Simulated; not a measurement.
ClH3OSi2

Input file:

```
crystal:
  periodic: [false, false, false]
  atoms:
    - {symbol: Cl, position_ang: [-2.627520, -0.578238, -0.336689]}
    - {symbol: Si, position_ang: [-0.744161, 0.106826, -0.725265]}
    - {symbol: O, position_ang: [0.477747, -0.991129, -0.394919]}
    - {symbol: Si, position_ang: [0.849084, 0.196997, 0.770367]}
    - {symbol: H, position_ang: [-0.748024, 0.620427, -2.110615]}
    - {symbol: H, position_ang: [0.679476, -0.257419, 2.170977]}
    - {symbol: H, position_ang: [2.174697, 0.834434, 0.580443]}
basis:
  gaussian: {orbitals: def2-TZVPP}
hamiltonian: {xc: pbe0, dispersion: d4}
output: {orbitals: {seedname: orbitals}}
```

Launched as:

```sh
dft run in.yaml --threads 2 --pin off --events-out ev --progress --plain --max-ram 4352MiB
```

Geometry: PBE0-D4/def2-TZVP.

All numbers below come from RKS PBE0-D4/def2-TZVPP.

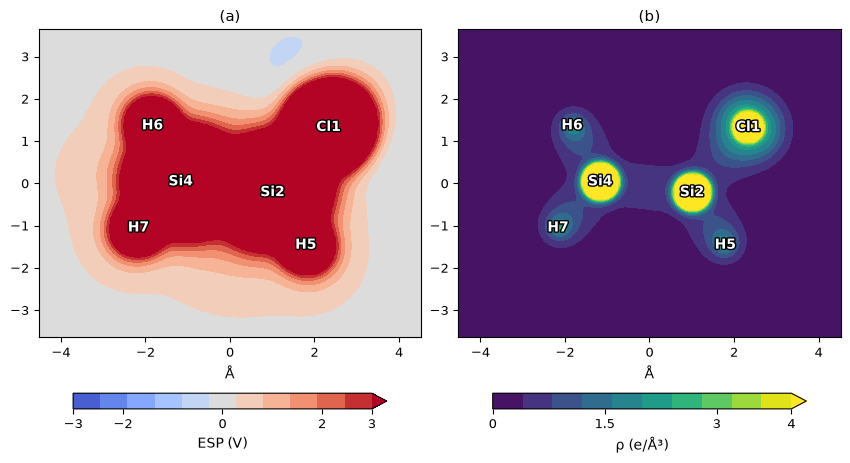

Figure 1. (a) molecular electrostatic potential; (b) total electron density on the plane of atoms Si4, Si2 and H5.

What does the map show?

Answer. The section cuts through Cl, Si and H sites. Si–Cl (2.04 Å): ρ is about 0.93 e/Å³ halfway. Si–Si (2.19 Å): the density is about 0.61 e/Å³ at the midpoint. Si–H (1.48 Å): ρ at the midpoint is about 0.85 e/Å³. In this plane, outside the dense part of the molecule, the potential is most negative (−0.3 V) near Cl1.

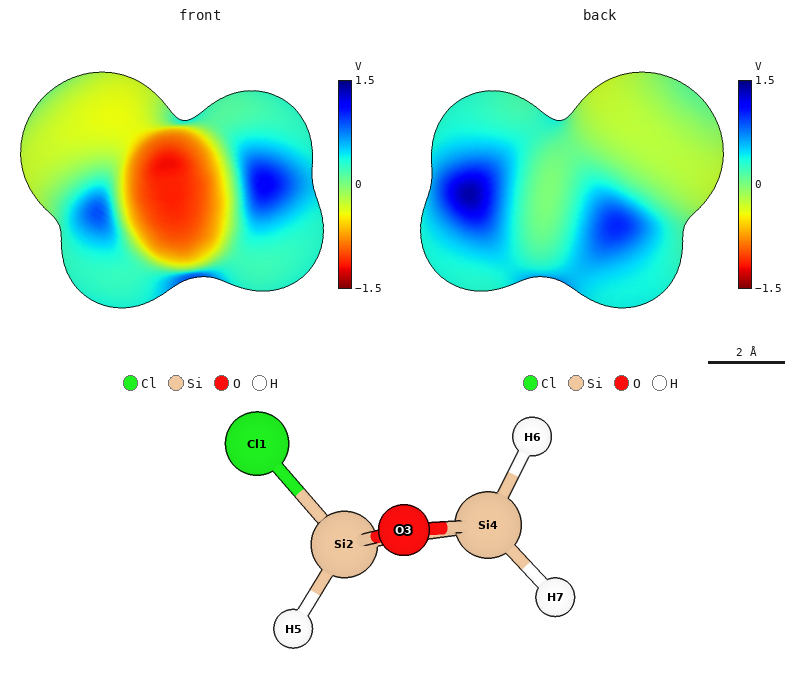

Figure 2. The molecular electrostatic potential painted on the density surface at 0.001 e/bohr³, seen from the front and from behind; the colour scale runs from red (negative) to blue (positive). The bare structure is drawn below in the same view.

Where is the surface potential most negative and most positive?

Answer. The most negative region (about −1.2 V, or −28 kcal/mol for a unit charge) lies over O3, the most positive (about +1.3 V, or +30 kcal/mol for a unit charge) over Si4. O3 is a likely acceptor of a hydrogen bond.

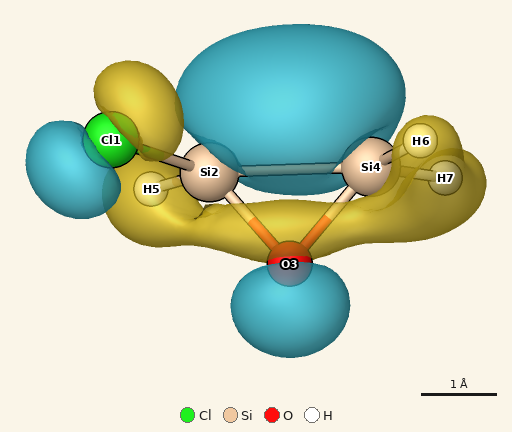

Figure 3. One frontier orbital at ±0.1 Å⁻³ᐟ² (yellow and cyan are the two phases), seen from one side.

Which orbital is it: HOMO or LUMO?

Answer. The HOMO, at −7.18 eV. It lies mainly on Si4 (about 35 %), Si2 (about 30 %), O3 (about 20 %) and Cl1 (about 10 %).

Cost: the PBE0-D4/def2-TZVPP single point behind this (7 atoms in its input) took 3.6 s on 2 threads of Arm Neoverse V1. The host was shared, so the time is rough. The program was a development build.
